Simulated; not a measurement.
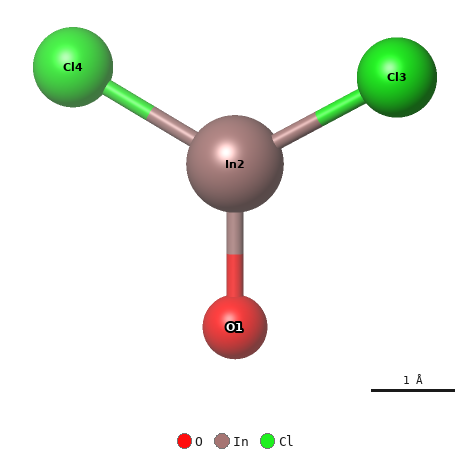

Figure 1. The starting structure (ball-and-stick view, seen at a tilt; atoms are numbered from 1 in the order of the input). Sticks mark near contacts. Bond lengths as drawn: Cl–In 2.29 Å and In–O 1.99 Å.

# Geometry relaxation, with input and output: InCl$_{2}$O

InCl$_{2}$O, multiplicity 2, SMILES [O][In]([Cl])[Cl], computed with wB97X-V/def2-SVP, UKS, core potentials def2-SVP.

The geometry comes from this level: PBE0-D4/def2-TZVP. Figures and captions count atoms from 1; the log counts them from 0 in places.

Input file
```yaml
crystal:
  periodic: [false, false, false]
  atoms:
    - {symbol: O, position_ang: [0.606300, 1.014000, 1.667600]}
    - {symbol: In, position_ang: [0.031700, 0.016000, 0.045400]}
    - {symbol: Cl, position_ang: [0.741600, -2.145000, -0.248200]}
    - {symbol: Cl, position_ang: [-1.324100, 1.054700, -1.485200]}
basis:
  gaussian:
    orbitals: def2-SVP
hamiltonian:
  xc: {name: wB97X-V}
relax: {}
magnetization:
  spin_polarized: true
  initial_magnetization: 1
```

Hardware: 1 thread of Intel Xeon (Sapphire Rapids), 64 GiB of memory available, shared host.

Run as:
```bash
dft run job.yaml --threads 1 --pin off --max-ram 3480MiB --events-out events.jsonl --progress --plain --runs-dir runs
```

Log
```
The last accepted step is kept in runs//last_step.txt (removed where the run ends without a failure and the disk answers)
Functional definition: wB97X-V
  name "wB97X-V"
  parameter omega = 0.3/bohr
  parameter cx = 0.167
  parameter cx1 = 0.603
  parameter cx2 = 1.194
  parameter css0 = 0.556
  parameter css1 = -0.257
  parameter cos0 = 1.219
  parameter cos1 = -1.850
  parameter b = 6.0
  parameter c = 0.01
  exchange = spin_sum(e_x_unif_sr(omega)*poly(b97_u_x, 1 - cx, cx1, cx2)) + cx*exact_x_sr(omega) + exact_x_lr(omega)
  correlation = spin_sum(e_c_pw_same_spin*poly(b97_u_same, css0, css1))
      + integral(e_c_pw_opposite_spin*poly(b97_u_opposite, cos0, cos1)) + vv10(b, c)
839 factors; integrals over basis functions are off by at most 2.0e-4 eV
232 factors; integrals over basis functions are off by at most 9.8e-7 eV
mean field evaluation 1: about -32237.9182 eV, gradient 4.7e1 eV
mean field evaluation 2: about -32115.3755 eV, gradient 1.3e2 eV
mean field evaluation 4: about -32250.1040 eV, gradient 9.7e0 eV
mean field evaluation 8: about -32251.7378 eV, gradient 2.1e0 eV
mean field evaluation 16: about -32252.0706 eV, gradient 2.8e-2 eV
mean field evaluation 32: about -32252.0706 eV, gradient 8.6e-5 eV
mean field -32252.07057406 eV, -1185.2417323582 hartree, gradient 4.5e-7 eV, S^2 0.755082; 4 other end points of the search recorded, 0 dependent functions left out
the calculation of the forces begins
reference -32252.07057191 eV, -1185.2417322792 hartree; 32, 31 occupied and 44, 45 virtual orbitals, 839 factors
relax step   1: F+E_penalty+E_count = -32252.07057406 eV  Δ(F+E_penalty+E_count) = +0.000e0 eV  max|allowed force component| = 3.013e-1 eV/Å  Δτ_max = 0.0000 Å  (156 SCF iters, accepted)
these checks for a lower state are left out or cut short: starts, cluster_reference, orbital_swaps, neighbouring_geometries, increment
839 factors; integrals over basis functions are off by at most 2.0e-4 eV
232 factors; integrals over basis functions are off by at most 1.0e-6 eV
mean field evaluation 64: about -32252.0785 eV, gradient 7.1e-2 eV
mean field -32252.07854921 eV, -1185.2420254393 hartree, gradient 5.8e-6 eV, S^2 0.755408; 0 other end points of the search recorded, 0 dependent functions left out
the calculation of the forces begins
reference -32252.07854706 eV, -1185.2420253605 hartree; 32, 31 occupied and 44, 45 virtual orbitals, 839 factors
relax step   2: F+E_penalty+E_count = -32252.07854921 eV  Δ(F+E_penalty+E_count) = -7.975e-3 eV  max|allowed force component| = 6.813e-2 eV/Å  Δτ_max = 0.0220 Å  (61 SCF iters, accepted)
these checks for a lower state are left out or cut short: starts, cluster_reference, orbital_swaps, neighbouring_geometries, increment
839 factors; integrals over basis functions are off by at most 2.0e-4 eV
232 factors; integrals over basis functions are off by at most 1.0e-6 eV
mean field -32252.07889852 eV, -1185.2420382763 hartree, gradient 5.6e-6 eV, S^2 0.755392; 0 other end points of the search recorded, 0 dependent functions left out
the calculation of the forces begins
reference -32252.07889637 eV, -1185.2420381975 hartree; 32, 31 occupied and 44, 45 virtual orbitals, 839 factors
relax step   3: F+E_penalty+E_count = -32252.07889852 eV  Δ(F+E_penalty+E_count) = -3.493e-4 eV  max|allowed force component| = 1.188e-3 eV/Å  Δτ_max = 0.0059 Å  (55 SCF iters, accepted)
839 factors; integrals over basis functions are off by at most 2.0e-4 eV
232 factors; integrals over basis functions are off by at most 1.0e-6 eV
mean field evaluation 96: about -32252.0746 eV, gradient 1.8e-1 eV
mean field evaluation 128: about -32252.0196 eV, gradient 2.9e-1 eV
```

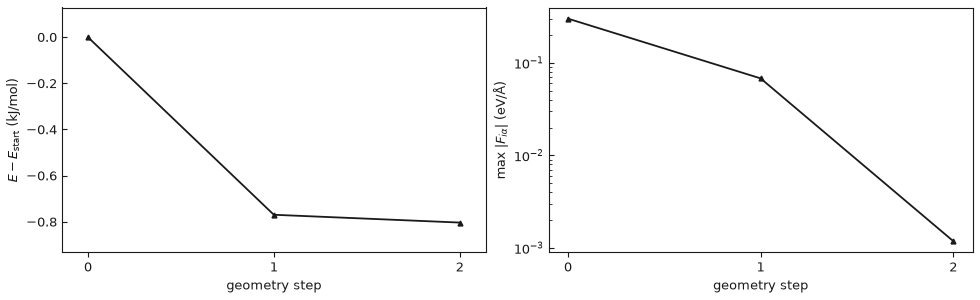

Figure 2. Progress of the relaxation, step by step (the first geometry is step 0 here and step 1 in the log).

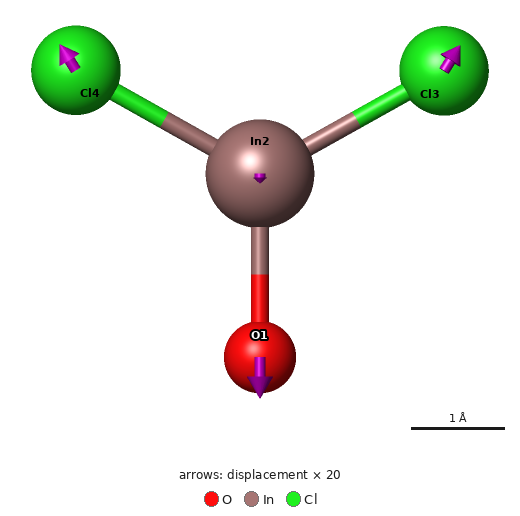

Figure 3. The starting structure with the displacements as pink arrows, magnified 20 times (ball-and-stick view, seen on its broad side). The two geometries are laid on each other by the best rigid fit. The largest move after the best rigid fit is that of O1, 0.023 Å. By element the largest moves are O 0.023 Å, Cl 0.017 Å, In 0.005 Å. Among the contacts that change: O1–In2 1.989 → 2.007 Å, In2–Cl3 2.293 → 2.311 Å. Over 2 geometry steps the energy falls by 0.80 kJ/mol. The largest force component goes from 0.3 to 0.0012 eV/Å. (Atoms are counted from 1 in the order of the input.)

```
mean field -32252.07889852 eV, -1185.2420382763 hartree, gradient 5.6e-6 eV, S^2 0.755392; 3 other end points of the search recorded, 0 dependent functions left out
the calculation of the forces begins
reference -32252.07889637 eV, -1185.2420381975 hartree; 32, 31 occupied and 44, 45 virtual orbitals, 839 factors
Total energy: -32252.07889637 eV, -1185.2420381975 hartree
Atom 0 at     0.612855     1.025432     1.686169 Å, force     0.000022     0.000065     0.000094 eV/Å
Atom 1 at     0.033324     0.018729     0.049840 Å, force     0.000392     0.000603     0.001017 eV/Å
Atom 2 at     0.742054    -2.159123    -0.256988 Å, force    -0.000759     0.000521    -0.000886 eV/Å
Atom 3 at    -1.332732     1.054661    -1.499421 Å, force     0.000345    -0.001188    -0.000225 eV/Å
Dipole moment:    -0.008773    -0.015206    -0.024732 e Å
```

Trajectory as extended XYZ (Å, eV, eV/Å), 3 frames, from step=1 to step=3
```
4
Properties=species:S:1:pos:R:3:forces:R:3 step=1 energy=-32252.07057
O     0.6063    1.0140    1.6676    0.1066   0.1853   0.3013
In    0.0317    0.0160    0.0454   -0.0176  -0.0321  -0.0510
Cl    0.7416   -2.1450   -0.2482    0.0853  -0.2775  -0.0473
Cl   -1.3241    1.0547   -1.4852   -0.1743   0.1242  -0.2030
4
Properties=species:S:1:pos:R:3:forces:R:3 step=2 energy=-32252.07855
O     0.6126    1.0250    1.6855    0.0000   0.0001   0.0002
In    0.0331    0.0184    0.0493   -0.0179  -0.0310  -0.0505
Cl    0.7453   -2.1634   -0.2546   -0.0251   0.0681   0.0047
Cl   -1.3355    1.0597   -1.5006    0.0430  -0.0373   0.0456
4
Properties=species:S:1:pos:R:3:forces:R:3 step=3 energy=-32252.07890
O     0.6129    1.0254    1.6862    0.0000   0.0001   0.0001
In    0.0333    0.0187    0.0498    0.0004   0.0006   0.0010
Cl    0.7421   -2.1591   -0.2570   -0.0008   0.0005  -0.0009
Cl   -1.3327    1.0547   -1.4994    0.0003  -0.0012  -0.0002
```

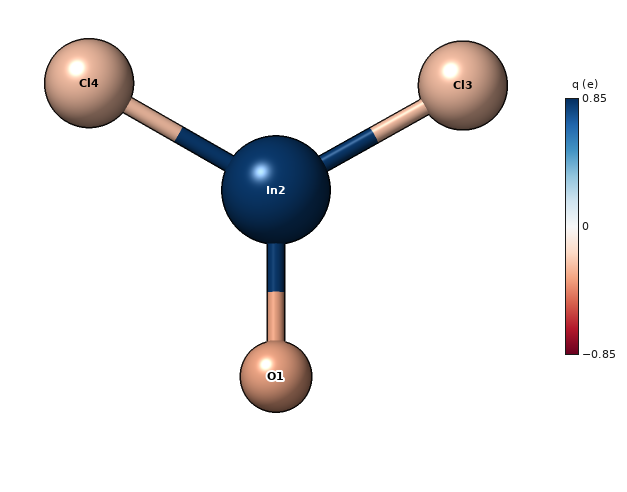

Figure 4. Mulliken charges, as the colour of each atom (ball-and-stick view, seen on its broad side; atoms are numbered from 1 in the order of the input). By element: O −0.32, In +0.81 and Cl −0.25 e.

Results in brief

```tsv
quantity	value
outcome	converged
total energy	−1185.242038 hartree
basis functions	76
largest force	0.001 eV/Å
⟨S²⟩	0.755
SCF solution under orbital rotations	stable
dipole moment	0.15 D
wall time	84 s
peak memory	0.42 GiB
```
